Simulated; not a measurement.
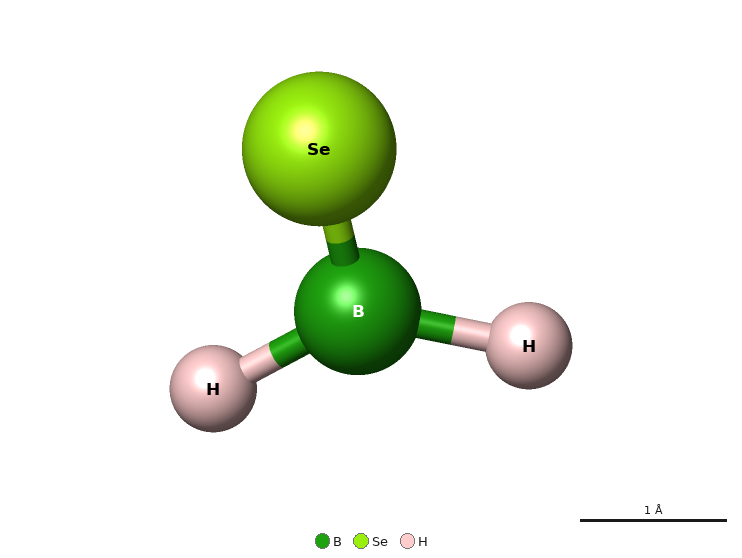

The picture shows the input geometry.

The calculation was set up as follows.

```yaml
crystal:
  periodic: [false, false, false]
  atoms:
    - {symbol: B, position_ang: [-0.090383, 0.020207, -0.046718]}
    - {symbol: Se, position_ang: [1.061086, -0.238454, 0.546715]}
    - {symbol: H, position_ang: [-0.964858, -0.715302, 0.321067]}
    - {symbol: H, position_ang: [-0.005845, 0.933549, -0.821064]}
basis:
  gaussian: {orbitals: def2-SVPD}
total_charge: -1
hamiltonian: {xc: pbe, dispersion: d4}
relax: {f_tol: 0.03, max_steps: 250}
```

Command:

```sh
dft run in.yaml --threads 2 --pin off --events-out ev --progress --plain --max-ram 4352MiB
```

Output (its end):

```
738 factors; their error is unknown
mean field -66040.60521952 eV, -2426.9474778875 hartree, gradient 5.8e-5 eV, S^2 0.000000; 1 other end points of the search recorded, 0 dependent functions left out
the calculation of the forces begins
reference -66040.60526007 eV, -2426.9474793777 hartree; 21, 21 occupied and 56, 56 virtual orbitals, 738 factors
Total energy: -66040.66812175 eV, -2426.9497895016 hartree
Atom 0 at    -0.129380     0.029052    -0.066695 Å, force    -0.000189     0.000305     0.000282 eV/Å
Atom 1 at     1.525838    -0.342938     0.786117 Å, force     0.000060    -0.000081    -0.000066 eV/Å
Atom 2 at    -1.149290    -0.618576     0.177477 Å, force     0.000136     0.000010    -0.000193 eV/Å
Atom 3 at    -0.247169     0.932461    -0.896900 Å, force    -0.000007    -0.000235    -0.000023 eV/Å
Dipole moment:     0.234584    -0.052721     0.120862 e Å
```

The run behind this (4 atoms in its input) took 8.5 s on 2 threads of Arm Neoverse V1. The host was shared, and the program was a development build.
